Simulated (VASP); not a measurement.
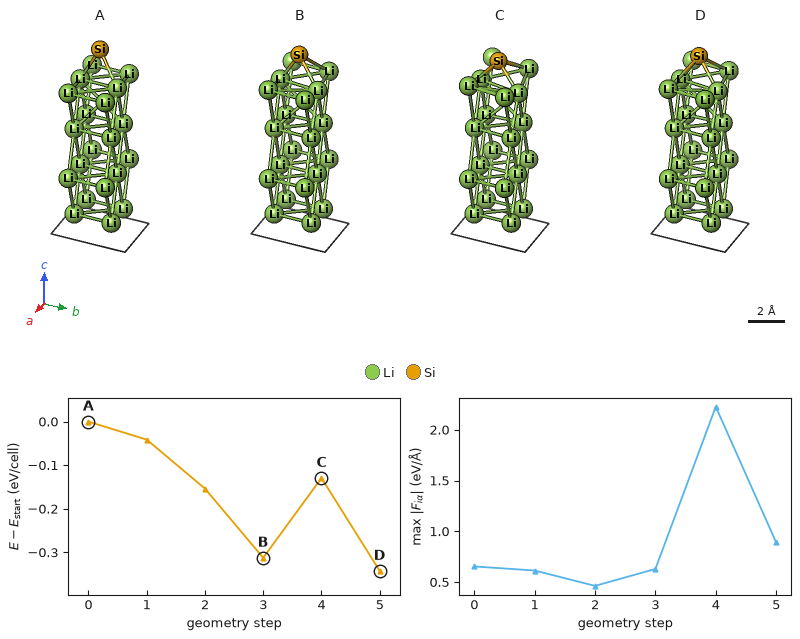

Frames of a relaxation of a slab of composition Li16Si, marked on the history of the run. A ball-and-stick model of the cell of the calculation, outlined in the plane, without the vacuum (origin shifted), seen slightly off an axis.

The run lets the atoms move in a fixed cell. 4 atoms are held fixed.

All numbers below come from VASP, Kohn-Sham DFT of a periodic cell, PBE, VASP PAW PBE potentials, recommended.

Input file:
```
SYSTEM = Li16Si
ALGO = Fast
EDIFF = 1E-7
EDIFFG = -0.03
ENCUT = 520
GGA = PE
IBRION = 2
ISIF = 2
ISMEAR = 0
LASPH = .TRUE.
LCHARG = .FALSE.
LREAL = Auto
LWAVE = .FALSE.
NELM = 100
NSW = 80
PREC = Accurate
SIGMA = 0.05
```

Run as
```bash
cat potpaw_PBE.64/Li_sv/POTCAR potpaw_PBE.64/Si/POTCAR > POTCAR
mpirun -np 1 vasp_std > vasp.out
```

What happens along the run?

Answer. The run was cut off at its time limit before the relaxation converged, so the last structure is only a point on the way. After 5 geometry steps the energy has fallen by 0.342 eV per cell of the calculation. Largest force component: 0.65 eV/Å at the start, 0.89 eV/Å at the end. The Si atom moves most: 0.41 Å at 10° to the normal (−c side). Largest moves by element: Si 0.41 Å, Li 0.25 Å. The cell doesn't change. Among the contacts that change: Li–Si 3.520 → 3.096 Å, Li–Si 3.518 → 3.123 Å, Li–Si 2.562 → 2.213 Å, Li–Li 3.022 → 3.289 Å. Bond angles that change, for instance: Li–Li–Li 180.0° → 164.4°, Li–Si–Li 74.1° → 84.7°, Li–Li–Li 180.0° → 170.8°. It ran on 1 thread of Intel(R) Xeon(R) 6975P-C (Granite Rapids) (shared host). From step 0 to 3: the Si atom moves most (0.32 Å), energy −0.312 eV per cell of the calculation. From step 3 to 4: the Si atom moves most (0.38 Å), energy +0.183 eV per cell of the calculation. From step 4 to 5: the Si atom moves most (0.30 Å), energy −0.213 eV per cell of the calculation.

```json
{"step": "0", "E − E(0), meV/atom": "0.00", "largest force component, eV/Å": "0.6545"}
{"step": "1", "E − E(0), meV/atom": "-2.42", "largest force component, eV/Å": "0.6143"}
{"step": "2", "E − E(0), meV/atom": "-9.03", "largest force component, eV/Å": "0.4631"}
{"step": "3", "E − E(0), meV/atom": "-18.37", "largest force component, eV/Å": "0.6294"}
{"step": "4", "E − E(0), meV/atom": "-7.60", "largest force component, eV/Å": "2.2275"}
{"step": "5", "E − E(0), meV/atom": "-20.14", "largest force component, eV/Å": "0.8904"}
```

The PBE relaxation behind this (17 atoms in its input) was stopped at its time limit after 65 min of wall time on one MPI rank of Intel Xeon 6975P-C (Granite Rapids). The machine was shared, so the time is rough.
